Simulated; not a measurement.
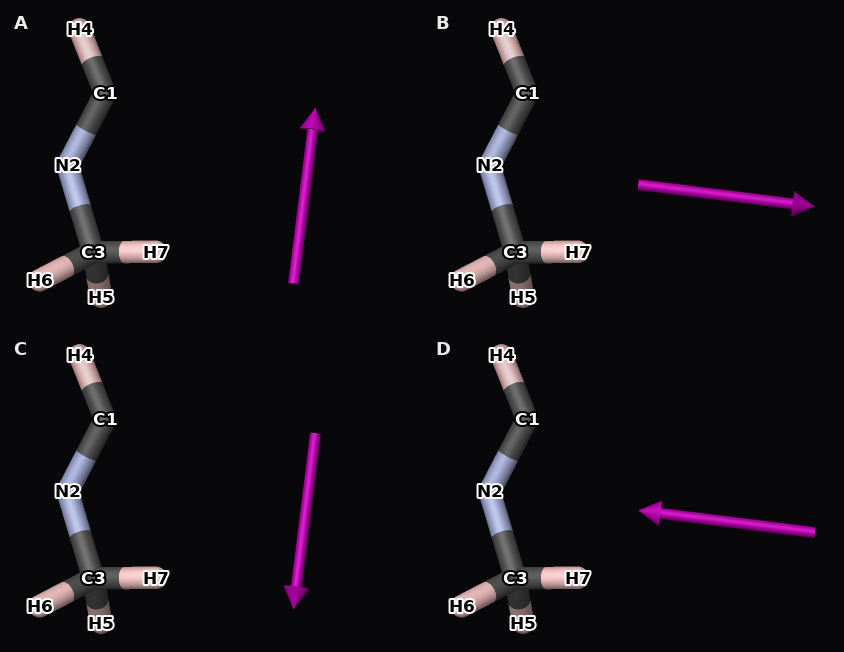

The same molecule four times, each with an arrow. State: neutral, doublet. The computed structure is the end point of a PBE-D4/def2-SVP optimisation. No frequency run is at hand to confirm it as a minimum. Method: UKS PBE-D4/def2-SVP.

Question: Which arrow points along the dipole moment, from the negative to the positive end?

Answer: C. The dipole moment is 0.89 D; it points from the side of H4 to the side of H5, H6 (the outermost atoms at the two ends).

Timing: the run behind this (7 atoms in its input) took 9 s of wall time on 2 threads of Arm Neoverse V2. The host was shared, so the time is rough. The program was a development build.
